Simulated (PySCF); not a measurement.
**C3H9GaO: NMR shifts and electronic excitations at several levels of theory**

Aim: compute the NMR shifts and electronic excitations of C3H9GaO (`CCC[O][GaH2]`) at several levels, and see how far they spread and what each costs.

Computed with PySCF 2.14.0, with density-fitted response routines of our own, on a single molecule in the gas phase. Atoms are numbered from 0 throughout.

## (1) The molecule as given

14 atoms, charge 0, multiplicity 1; geometry from: GFN2-xTB. The atoms were then displaced at random by about 0.01 Å, so the start is not that level's minimum.

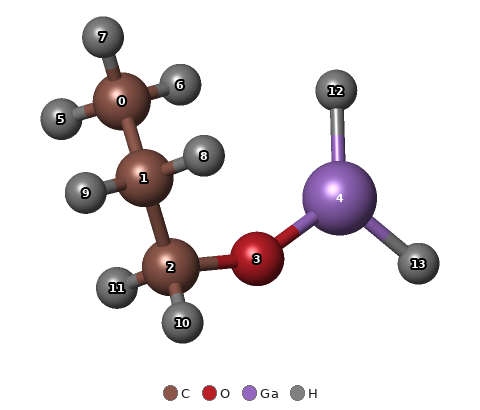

As it starts; carbon brown, oxygen red, gallium purple, hydrogen grey, atoms numbered.

## (2) Relaxing the molecule at PBE0-D3(BJ)/def2-SVP

The job: settings as JSON, then the geometry in Å.

```
{"job": {"xc": "PBE0", "basis": "def2-SVP", "d3": "d3bj", "grid": 1, "shake": 0.01, "kind": "geom"}, "charge": 0, "multiplicity": 1}
C     -1.379530     0.742400    -0.028210
C     -1.028360    -0.709790     0.048140
C      0.121250    -1.059300    -0.885420
O      1.379520    -0.423310    -0.508480
Ga     2.287640     0.761580     0.257610
H     -1.712820     1.031960    -1.045490
H     -0.533530     1.390280     0.240840
H     -2.202330     0.996950     0.643490
H     -0.731010    -0.948600     1.093670
H     -1.881320    -1.327260    -0.214740
H      0.302010    -2.143650    -0.843270
H     -0.101440    -0.766590    -1.898320
H      1.717670     2.060840     0.956160
H      3.755110     0.379400     0.171290
```

Run with:

```sh
> OMP_NUM_THREADS=1 python probes_run.py task.json out
```

This one command runs all jobs of the session in turn.

The log of the run:

```text
step   0  E = -2118.93662256  max force = 0.061796
step   1  E = -2118.94601616  max force = 0.017024
step   2  E = -2118.94802028  max force = 0.007873
step   3  E = -2118.94857340  max force = 0.003956
step   4  E = -2118.94884764  max force = 0.005174
step   5  E = -2118.94942447  max force = 0.007074
step   6  E = -2118.94984301  max force = 0.003654
step   7  E = -2118.95034119  max force = 0.003078
step   8  E = -2118.95058486  max force = 0.003654
step   9  E = -2118.95084977  max force = 0.002152
step  10  E = -2118.95121386  max force = 0.002607
step  11  E = -2118.95136194  max force = 0.002050
step  12  E = -2118.95158778  max force = 0.001426
step  13  E = -2118.95170814  max force = 0.000754
step  14  E = -2118.95225316  max force = 0.003573
step  15  E = -2118.95244101  max force = 0.004190
step  16  E = -2118.95277935  max force = 0.003638
step  17  E = -2118.95309235  max force = 0.001680
step  18  E = -2118.95334782  max force = 0.001888
step  19  E = -2118.95366295  max force = 0.003397
step  20  E = -2118.95378125  max force = 0.002163
step  21  E = -2118.95383096  max force = 0.000795
step  22  E = -2118.95384914  max force = 0.000309
step  23  E = -2118.95384853  max force = 0.000240
optimisation converged
```

It took 4.5 min on 1 thread of Intel Xeon Platinum 8259CL at 2.50GHz, shared host; peak memory 0.52 GiB.

Step by step:

```csv
step,energy from step 0 (eV),largest force component (eV/Å)
0,0.0000,3.1777
1,-0.2556,0.8754
2,-0.3101,0.4048
3,-0.3252,0.2034
4,-0.3327,0.2661
5,-0.3484,0.3638
6,-0.3597,0.1879
7,-0.3733,0.1583
8,-0.3799,0.1879
9,-0.3871,0.1107
10,-0.3970,0.1341
11,-0.4011,0.1054
12,-0.4072,0.0733
13,-0.4105,0.0388
14,-0.4253,0.1837
15,-0.4304,0.2155
16,-0.4396,0.1871
17,-0.4482,0.0864
18,-0.4551,0.0971
19,-0.4637,0.1747
20,-0.4669,0.1112
21,-0.4683,0.0409
22,-0.4688,0.0159
23,-0.4687,0.0123
```

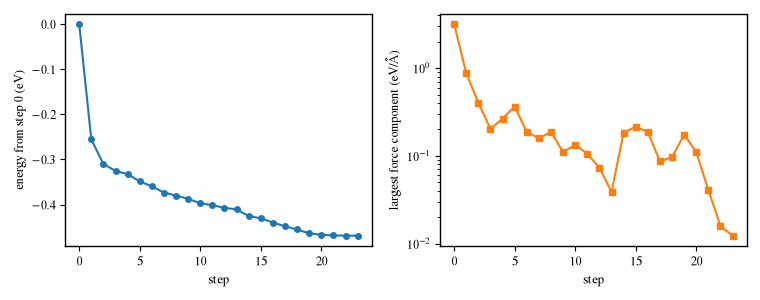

Energy and force, step by step.

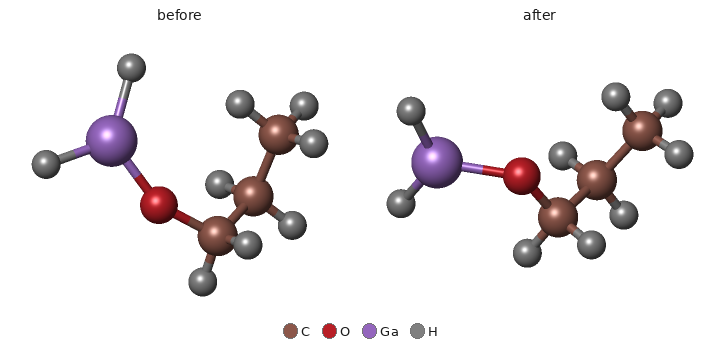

The geometry before (left) and after (right).

Distances of close pairs at the start and the end, largest changes first:

```csv
bond,before (Å),after (Å),change (Å)
O3–Ga4,1.678,1.785,+0.107
C2–O3,1.459,1.400,-0.059
Ga4–H13,1.519,1.557,+0.038
C2–H11,1.078,1.107,+0.029
C0–C1,1.496,1.519,+0.023
C1–H9,1.085,1.104,+0.019
Ga4–H12,1.581,1.567,-0.014
C2–H10,1.100,1.109,+0.009
```

The next job starts from the end point, and lists it.

```csv
at the end point,value
point group (found at 0.08 Å tolerance),C1
"rotational constants (GHz, main isotopes)","9.131, 1.268, 1.220"
dipole moment (D),1.05
```

## (3) NMR shieldings: PBE0/6-31G*

The job: settings as JSON, then the geometry in Å.

```
{"job": {"kind": "nmr", "xc": "PBE0", "basis": "6-31G*", "pop": true}, "charge": 0, "multiplicity": 1}
C     -1.727828     0.852276    -0.222682
C     -1.023300    -0.439075     0.157778
C      0.178333    -0.753924    -0.720412
O      1.124410     0.278082    -0.695345
Ga     2.658729     0.255748     0.216692
H     -2.137012     0.794844    -1.244391
H     -1.025626     1.698211    -0.196115
H     -2.562056     1.074243     0.459855
H     -0.682534    -0.387315     1.208058
H     -1.723901    -1.290574     0.103628
H      0.615936    -1.722294    -0.402423
H     -0.159911    -0.886790    -1.766169
H      2.986382    -1.074990     0.976377
H      3.466555     1.582609     0.110888
```

Level: GIAO PBE0/6-31G* NMR shielding, non-relativistic, gas phase.

The log of the run:

```text
coarse grid: 50384 points
cycle   1  E = -2118.9072262867  dE = -1.812e-01  |g| = 8.619e-01  |ddm| = 3.221e+00
cycle   2  E = -2118.2184424929  dE =  6.888e-01  |g| = 1.954e+00  |ddm| = 2.290e+00
cycle   3  E = -2119.0342378988  dE = -8.158e-01  |g| = 2.528e-01  |ddm| = 1.838e+00
cycle   4  E = -2119.0458044220  dE = -1.157e-02  |g| = 8.568e-02  |ddm| = 2.520e-01
cycle   5  E = -2119.0468592480  dE = -1.055e-03  |g| = 1.212e-02  |ddm| = 6.549e-02
cycle   6  E = -2119.0468851001  dE = -2.585e-05  |g| = 5.117e-03  |ddm| = 1.410e-02
cycle   7  E = -2119.0468906444  dE = -5.544e-06  |g| = 6.442e-04  |ddm| = 4.080e-03
final grid: 106472 points
cycle   8  E = -2119.0468713609  dE = -3.233e-08  |g| = 7.094e-04  |ddm| = 1.584e-03
cycle   9  E = -2119.0468712623  dE =  9.861e-08  |g| = 9.705e-04  |ddm| = 1.497e-03
cycle  10  E = -2119.0468714780  dE = -2.156e-07  |g| = 1.837e-04  |ddm| = 9.364e-04
cycle  11  E = -2119.0468714845  dE = -6.583e-09  |g| = 1.508e-05  |ddm| = 1.452e-04
cycle  12  E = -2119.0468714846  dE = -6.730e-11  |g| = 2.904e-06  |ddm| = 1.767e-05
converged SCF energy = -2119.0468714846

GIAO shielding tensors (ppm)
atom      isotropic    diamagn.    paramagn.     s11        s22        s33       span
  0 C      182.416     246.290     -63.875    169.544    184.482    193.221     23.676
  1 C      161.950     244.378     -82.429    148.701    159.588    177.560     28.860
  2 C      125.704     240.440    -114.736    100.242    114.551    162.319     62.077
  3 O      167.483     384.818    -217.334    -58.590    215.955    345.085    403.675
  4 Ga    1558.922    2641.441   -1082.519   1469.162   1523.746   1683.857    214.694
  5 H       31.252      29.348       1.905     27.539     28.851     37.368      9.829
  6 H       30.408      29.267       1.140     25.392     30.919     34.912      9.520
  7 H       31.125      29.023       2.102     26.854     28.834     37.687     10.833
  8 H       30.662      30.457       0.204     26.760     30.208     35.016      8.256
  9 H       30.527      29.877       0.650     26.166     29.348     36.067      9.902
 10 H       27.591      29.584      -1.993     22.486     28.849     31.439      8.953
 11 H       27.916      29.042      -1.125     23.473     27.631     32.645      9.172
 12 H       25.680      27.834      -2.154     19.530     20.896     36.613     17.083
 13 H       25.911      27.678      -1.766     19.865     20.254     37.614     17.749
```

Wall time 16 s (1 thread of Intel Xeon Platinum 8259CL at 2.50GHz, shared host); peak memory 0.6 GiB.

The references, computed at this level on geometries of the same kind, shield at (ppm): 1H TMS 31.96, 13C TMS 194.1, 17O H2O 324.2, 71Ga GaH4- 1880. Their shielding less the atom's gives the shift. The references are single molecules in the gas phase, so shifts against H2O, NH3, PH3, H3PO4 or CFCl3 are not on the usual liquid scales and can be off by tens of ppm. Shifts against hydride references such as AlH4− lie on their own scale. Atoms listed in one row are averaged.

```csv
atoms,environment,σ (ppm),δ (ppm)
C2,sp3 CH2 bonded to O,125.7,68.4
C1,sp3 CH2,161.9,32.2
C0,methyl carbon,182.4,11.7
"H12, H13",hydrogen on a Ga bonded to O,25.80,6.17
"H10, H11",hydrogen on an sp3 CH2 bonded to O,27.75,4.21
"H8, H9",hydrogen on an sp3 CH2,30.59,1.37
"H5, H6, H7",hydrogen on a methyl carbon,30.93,1.03
O3,"oxygen bonded to C, Ga",167.5,156.7
Ga4,"Ga bonded to O, 2 H",1559,321
```

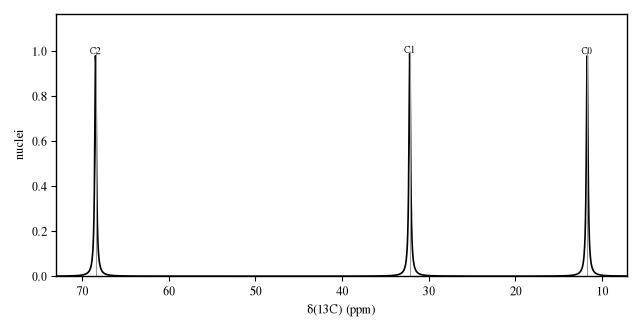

13C lines at the computed shifts, without couplings. Lines are broadened to a width of 0.23 ppm (Lorentzian).

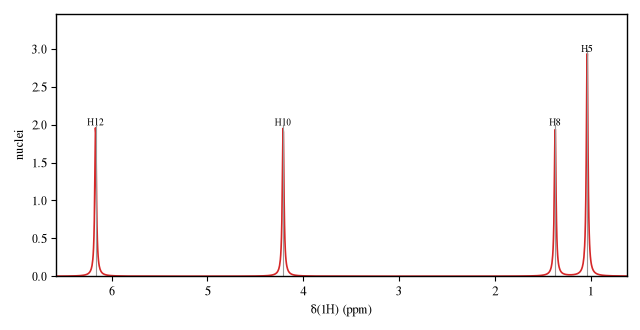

1H lines at the computed shifts, without couplings. Lines are broadened to a width of 0.02 ppm (Lorentzian).

Charges from the same density, by scheme (e):

```csv
atoms,Mulliken,IAO,Hirshfeld,ESP fit
C0,-0.52,-0.41,-0.10,-0.20
C1,-0.34,-0.25,-0.06,0.03
C2,-0.04,-0.03,0.01,0.19
O3,-0.58,-0.59,-0.28,-0.49
Ga4,0.20,0.63,0.43,0.62
```

Mulliken charges:

C0 -0.52; C1 -0.34; C2 -0.04; O3 -0.58; Ga4 0.20; H5 0.17; H6 0.20; H7 0.17; H8 0.17; H9 0.16; H10 0.15; H11 0.16; H12 0.05; H13 0.06

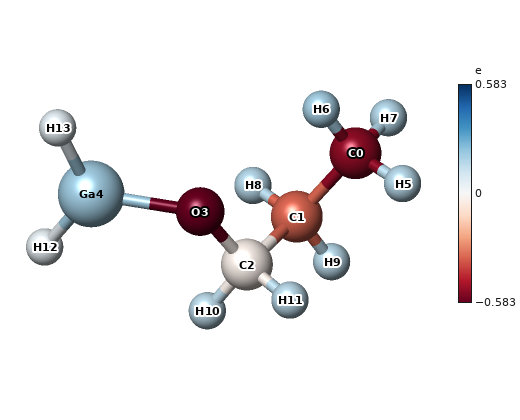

Mulliken charges, as colours on the atoms.

Mayer bond orders: C0–C1 1.01, C1–C2 0.99, C2–O3 0.90, O3–Ga4 1.04.

## (4) NMR shieldings: PBE0/def2-SVP

Settings changed since step 3:

```diff
@@ -1,2 +1,2 @@
-{"job": {"kind": "nmr", "xc": "PBE0", "basis": "6-31G*", "pop": true}, "charge": 0, "multiplicity": 1}
+{"job": {"kind": "nmr", "xc": "PBE0", "basis": "def2-SVP", "pop": true}, "charge": 0, "multiplicity": 1}
 C     -1.727828     0.852276    -0.222682
```

With the program's defaults for keys left out, this is: GIAO PBE0/def2-SVP NMR shielding, non-relativistic, gas phase.

The log of the run:

```text
coarse grid: 50384 points
cycle   1  E = -2118.8124055448  dE = -2.245e-01  |g| = 8.396e-01  |ddm| = 3.547e+00
cycle   2  E = -2118.1876503111  dE =  6.248e-01  |g| = 1.880e+00  |ddm| = 2.260e+00
cycle   3  E = -2118.9343755418  dE = -7.467e-01  |g| = 2.339e-01  |ddm| = 1.803e+00
cycle   4  E = -2118.9443393681  dE = -9.964e-03  |g| = 8.304e-02  |ddm| = 2.522e-01
cycle   5  E = -2118.9453873175  dE = -1.048e-03  |g| = 1.079e-02  |ddm| = 6.781e-02
cycle   6  E = -2118.9454091230  dE = -2.181e-05  |g| = 4.477e-03  |ddm| = 1.364e-02
cycle   7  E = -2118.9454134803  dE = -4.357e-06  |g| = 6.499e-04  |ddm| = 4.044e-03
final grid: 106472 points
cycle   8  E = -2118.9453778723  dE = -3.646e-08  |g| = 7.020e-04  |ddm| = 1.904e-03
cycle   9  E = -2118.9453778153  dE =  5.700e-08  |g| = 8.520e-04  |ddm| = 1.473e-03
cycle  10  E = -2118.9453779944  dE = -1.791e-07  |g| = 1.203e-04  |ddm| = 8.487e-04
cycle  11  E = -2118.9453779972  dE = -2.766e-09  |g| = 1.564e-05  |ddm| = 1.063e-04
cycle  12  E = -2118.9453779972  dE = -6.048e-11  |g| = 3.804e-06  |ddm| = 1.777e-05
converged SCF energy = -2118.9453779972

GIAO shielding tensors (ppm)
atom      isotropic    diamagn.    paramagn.     s11        s22        s33       span
  0 C      182.505     243.918     -61.414    169.284    185.040    193.190     23.906
  1 C      161.946     246.654     -84.708    148.762    159.181    177.896     29.134
  2 C      125.192     242.494    -117.302     99.897    113.308    162.372     62.474
  3 O      177.930     392.370    -214.440    -43.014    224.586    352.217    395.231
  4 Ga    1471.742    2638.974   -1167.232   1379.622   1409.395   1626.209    246.587
  5 H       30.741      29.050       1.691     26.934     28.156     37.133     10.199
  6 H       29.834      30.485      -0.651     24.664     30.314     34.523      9.860
  7 H       30.568      28.293       2.275     26.249     27.995     37.461     11.212
  8 H       30.306      32.343      -2.037     26.393     29.674     34.852      8.459
  9 H       30.062      29.923       0.139     25.548     28.649     35.989     10.441
 10 H       27.175      30.595      -3.420     22.184     28.216     31.125      8.941
 11 H       27.464      29.634      -2.169     22.931     26.916     32.546      9.615
 12 H       25.696      28.279      -2.583     19.968     21.078     36.041     16.073
 13 H       25.859      27.954      -2.095     20.104     20.395     37.077     16.973
```

Wall time 20 s (1 thread of Intel Xeon Platinum 8259CL at 2.50GHz, shared host); peak memory 0.75 GiB.

This run: δ C2 68.5, C1 31.8, C0 11.2, O3 165.1, H12 5.56, H10 4.02 ppm (means over like atoms).

## (5) Nuclear shieldings: PBE0/def2-TZVP

Settings changed since step 4:

```diff
@@ -1,2 +1,2 @@
-{"job": {"kind": "nmr", "xc": "PBE0", "basis": "def2-SVP", "pop": true}, "charge": 0, "multiplicity": 1}
+{"job": {"kind": "nmr", "xc": "PBE0", "basis": "def2-TZVP", "pop": true}, "charge": 0, "multiplicity": 1}
 C     -1.727828     0.852276    -0.222682
```

With the program's defaults for keys left out, this is: GIAO PBE0/def2-TZVP NMR shielding, non-relativistic, gas phase.

The log of the run:

```text
coarse grid: 50384 points
cycle   1  E = -2119.2456392387  dE = -1.758e-01  |g| = 1.049e+00  |ddm| = 2.594e+00
cycle   2  E = -2118.4779421581  dE =  7.677e-01  |g| = 2.206e+00  |ddm| = 2.149e+00
cycle   3  E = -2119.3838463433  dE = -9.059e-01  |g| = 3.687e-01  |ddm| = 1.807e+00
cycle   4  E = -2119.4067968918  dE = -2.295e-02  |g| = 9.288e-02  |ddm| = 2.764e-01
cycle   5  E = -2119.4077372554  dE = -9.404e-04  |g| = 1.901e-02  |ddm| = 6.736e-02
cycle   6  E = -2119.4078019458  dE = -6.469e-05  |g| = 7.972e-03  |ddm| = 1.736e-02
cycle   7  E = -2119.4078150627  dE = -1.312e-05  |g| = 1.200e-03  |ddm| = 4.842e-03
cycle   8  E = -2119.4078154193  dE = -3.566e-07  |g| = 2.476e-04  |ddm| = 1.354e-03
final grid: 106472 points
cycle   9  E = -2119.4077918775  dE = -1.220e-07  |g| = 2.539e-04  |ddm| = 3.407e-03
cycle  10  E = -2119.4077918628  dE =  1.462e-08  |g| = 3.877e-04  |ddm| = 5.784e-04
cycle  11  E = -2119.4077918912  dE = -2.838e-08  |g| = 6.415e-05  |ddm| = 3.036e-04
cycle  12  E = -2119.4077918920  dE = -7.794e-10  |g| = 1.537e-05  |ddm| = 5.217e-05
converged SCF energy = -2119.4077918920

GIAO shielding tensors (ppm)
atom      isotropic    diamagn.    paramagn.     s11        s22        s33       span
  0 C      175.069     244.066     -68.996    160.242    177.163    187.803     27.560
  1 C      151.979     242.678     -90.699    139.069    148.627    168.240     29.171
  2 C      113.979     240.685    -126.706     87.866    101.240    152.832     64.966
  3 O      169.198     381.095    -211.897    -45.408    210.150    342.854    388.262
  4 Ga    1376.397    2642.216   -1265.819   1277.985   1325.617   1525.589    247.604
  5 H       30.871      29.119       1.752     27.190     28.285     37.139      9.949
  6 H       29.934      29.392       0.542     25.092     30.386     34.323      9.230
  7 H       30.601      28.849       1.752     26.368     28.140     37.295     10.927
  8 H       30.234      31.062      -0.828     26.244     29.754     34.704      8.460
  9 H       29.925      30.071      -0.146     25.486     28.686     35.602     10.116
 10 H       27.156      30.045      -2.888     22.297     28.250     30.922      8.625
 11 H       27.554      29.393      -1.839     23.138     27.131     32.394      9.257
 12 H       25.735      28.062      -2.327     20.207     21.080     35.919     15.712
 13 H       25.905      27.955      -2.050     20.261     20.608     36.845     16.584
```

Wall time 47 s (1 thread of Intel Xeon Platinum 8259CL at 2.50GHz, shared host); peak memory 0.95 GiB.

Key values: δ C2 72.7, C1 34.7, C0 11.6, O3 163.4, H12 5.66, H10 4.13 ppm (means over like atoms).

## (6) NMR shieldings: PBE0/cc-pVDZ

Settings changed since step 5:

```diff
@@ -1,2 +1,2 @@
-{"job": {"kind": "nmr", "xc": "PBE0", "basis": "def2-TZVP", "pop": true}, "charge": 0, "multiplicity": 1}
+{"job": {"kind": "nmr", "xc": "PBE0", "basis": "cc-pVDZ", "pop": true}, "charge": 0, "multiplicity": 1}
 C     -1.727828     0.852276    -0.222682
```

Level: GIAO PBE0/cc-pVDZ NMR shielding, non-relativistic, gas phase.

The log of the run:

```text
coarse grid: 50384 points
cycle   1  E = -2119.1847937575  dE = -1.490e-01  |g| = 7.518e-01  |ddm| = 6.498e+00
cycle   2  E = -2118.5720120496  dE =  6.128e-01  |g| = 1.796e+00  |ddm| = 3.657e+00
cycle   3  E = -2119.3015789352  dE = -7.296e-01  |g| = 1.548e-01  |ddm| = 2.663e+00
cycle   4  E = -2119.3063069388  dE = -4.728e-03  |g| = 7.751e-02  |ddm| = 3.809e-01
cycle   5  E = -2119.3078039974  dE = -1.497e-03  |g| = 1.024e-02  |ddm| = 1.431e-01
cycle   6  E = -2119.3078308072  dE = -2.681e-05  |g| = 2.245e-03  |ddm| = 2.062e-02
cycle   7  E = -2119.3078319769  dE = -1.170e-06  |g| = 8.039e-04  |ddm| = 6.225e-03
final grid: 106472 points
cycle   8  E = -2119.3077976351  dE =  2.514e-08  |g| = 9.927e-04  |ddm| = 3.600e-03
cycle   9  E = -2119.3077975133  dE =  1.218e-07  |g| = 1.211e-03  |ddm| = 3.716e-03
cycle  10  E = -2119.3077978855  dE = -3.722e-07  |g| = 4.534e-05  |ddm| = 2.055e-03
cycle  11  E = -2119.3077978859  dE = -3.879e-10  |g| = 1.487e-05  |ddm| = 9.029e-05
converged SCF energy = -2119.3077978859

GIAO shielding tensors (ppm)
atom      isotropic    diamagn.    paramagn.     s11        s22        s33       span
  0 C      184.309     244.179     -59.871    170.418    186.595    195.913     25.495
  1 C      161.868     245.651     -83.783    148.886    158.220    178.498     29.613
  2 C      126.525     243.323    -116.798    101.044    114.912    163.618     62.574
  3 O      171.009     387.206    -216.198    -51.675    214.976    349.726    401.401
  4 Ga    1558.251    2639.615   -1081.364   1474.873   1528.649   1671.232    196.360
  5 H       30.652      28.979       1.673     26.928     28.069     36.960     10.032
  6 H       29.741      30.428      -0.687     24.679     30.252     34.292      9.613
  7 H       30.458      28.255       2.203     26.259     27.952     37.162     10.902
  8 H       30.162      32.066      -1.905     26.333     29.591     34.561      8.228
  9 H       29.914      29.847       0.067     25.549     28.618     35.574     10.024
 10 H       27.000      30.615      -3.615     22.035     28.084     30.880      8.845
 11 H       27.323      29.766      -2.443     22.771     26.842     32.355      9.584
 12 H       25.561      28.268      -2.707     19.734     20.883     36.064     16.330
 13 H       25.729      28.026      -2.296     19.944     20.233     37.010     17.066
```

Run time: 25 s. Hardware: 1 thread of Intel Xeon Platinum 8259CL at 2.50GHz, shared host; peak memory 0.75 GiB.

Key values: δ C2 70.2, C1 34.9, C0 12.4, O3 172.3, H12 5.65, H10 4.13 ppm (means over like atoms).

## (7) NMR shieldings: PBE0/cc-pVTZ

Settings changed since step 6:

```diff
@@ -1,2 +1,2 @@
-{"job": {"kind": "nmr", "xc": "PBE0", "basis": "cc-pVDZ", "pop": true}, "charge": 0, "multiplicity": 1}
+{"job": {"kind": "nmr", "xc": "PBE0", "basis": "cc-pVTZ", "pop": true}, "charge": 0, "multiplicity": 1}
 C     -1.727828     0.852276    -0.222682
```

Level: GIAO PBE0/cc-pVTZ NMR shielding, non-relativistic, gas phase.

The log of the run:

```text
coarse grid: 50384 points
cycle   1  E = -2119.2952170894  dE = -1.807e-01  |g| = 8.855e-01  |ddm| = 9.026e+00
cycle   2  E = -2118.5867072830  dE =  7.085e-01  |g| = 1.999e+00  |ddm| = 8.325e+00
cycle   3  E = -2119.4260215446  dE = -8.393e-01  |g| = 2.547e-01  |ddm| = 6.174e+00
cycle   4  E = -2119.4379154956  dE = -1.189e-02  |g| = 8.735e-02  |ddm| = 1.039e+00
cycle   5  E = -2119.4392313492  dE = -1.316e-03  |g| = 1.434e-02  |ddm| = 3.635e-01
cycle   6  E = -2119.4392782463  dE = -4.690e-05  |g| = 5.656e-03  |ddm| = 4.488e-02
cycle   7  E = -2119.4392850162  dE = -6.770e-06  |g| = 1.109e-03  |ddm| = 1.659e-02
final grid: 106472 points
cycle   8  E = -2119.4393180672  dE = -5.253e-08  |g| = 1.333e-03  |ddm| = 9.166e-03
cycle   9  E = -2119.4393177156  dE =  3.516e-07  |g| = 1.822e-03  |ddm| = 6.700e-03
cycle  10  E = -2119.4393184653  dE = -7.497e-07  |g| = 3.226e-04  |ddm| = 3.789e-03
cycle  11  E = -2119.4393184832  dE = -1.785e-08  |g| = 2.835e-05  |ddm| = 7.449e-04
cycle  12  E = -2119.4393184833  dE = -1.519e-10  |g| = 8.650e-06  |ddm| = 9.915e-05
converged SCF energy = -2119.4393184833

GIAO shielding tensors (ppm)
atom      isotropic    diamagn.    paramagn.     s11        s22        s33       span
  0 C      175.918     241.571     -65.654    161.253    178.063    188.436     27.183
  1 C      152.983     242.019     -89.036    139.689    149.991    169.268     29.579
  2 C      115.250     237.927    -122.677     89.543    102.606    153.601     64.057
  3 O      170.009     376.597    -206.588    -45.695    210.827    344.894    390.589
  4 Ga    1450.619    2638.800   -1188.181   1363.477   1399.752   1588.628    225.151
  5 H       30.678      28.861       1.817     26.950     28.021     37.064     10.113
  6 H       29.725      29.096       0.628     24.772     30.165     34.236      9.464
  7 H       30.405      28.872       1.533     26.108     27.886     37.222     11.114
  8 H       30.062      30.852      -0.790     26.058     29.517     34.609      8.551
  9 H       29.747      29.801      -0.054     25.257     28.465     35.519     10.262
 10 H       26.943      30.091      -3.148     22.063     28.023     30.743      8.680
 11 H       27.359      29.133      -1.773     22.912     26.892     32.274      9.362
 12 H       25.688      28.093      -2.404     20.121     21.015     35.930     15.809
 13 H       25.862      27.791      -1.929     20.188     20.556     36.843     16.655
```

Wall time 75 s (1 thread of Intel Xeon Platinum 8259CL at 2.50GHz, shared host); peak memory 1.1 GiB.

In short: δ C2 72.0, C1 34.3, C0 11.4, O3 164.8, H12 5.52, H10 4.14 ppm (means over like atoms).

[end of part 1 of 2]
